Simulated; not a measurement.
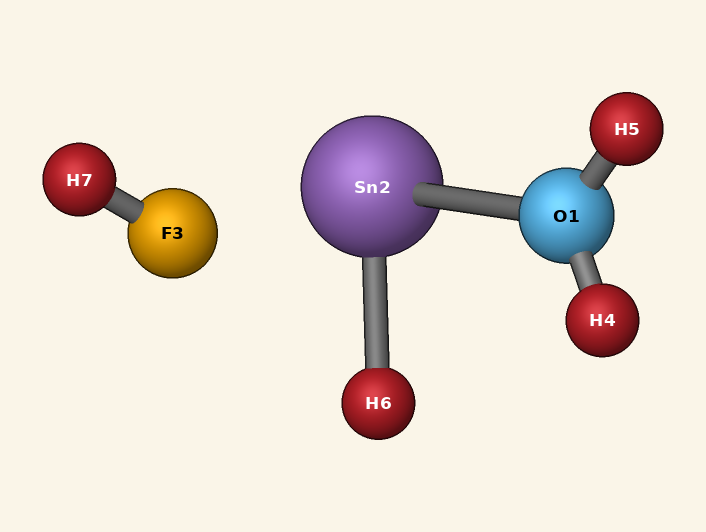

The questions are on Mulliken charges. The species has charge +1 and is a spin singlet. The computed structure is the end point of a PBE0-D4/def2-TZVP optimisation. No frequency run is at hand to confirm it as a minimum. Method: RKS PBE0-D4/def2-TZVP, core potentials on Sn.

List the Mulliken charges.

| atom | value (e) |
| --- | --- |
| O1 | −0.63 |
| Sn2 | 0.75 |
| F3 | −0.37 |
| H4 | 0.41 |
| H5 | 0.40 |
| H6 | −0.02 |
| H7 | 0.46 |

Mulliken values depend strongly on the basis set and can even reverse the polarity of a bond.

The PBE0-D4/def2-TZVP run behind this (7 atoms in its input) took 27 s on 2 threads of Arm Neoverse V1. The host was shared, and the program was a development build.
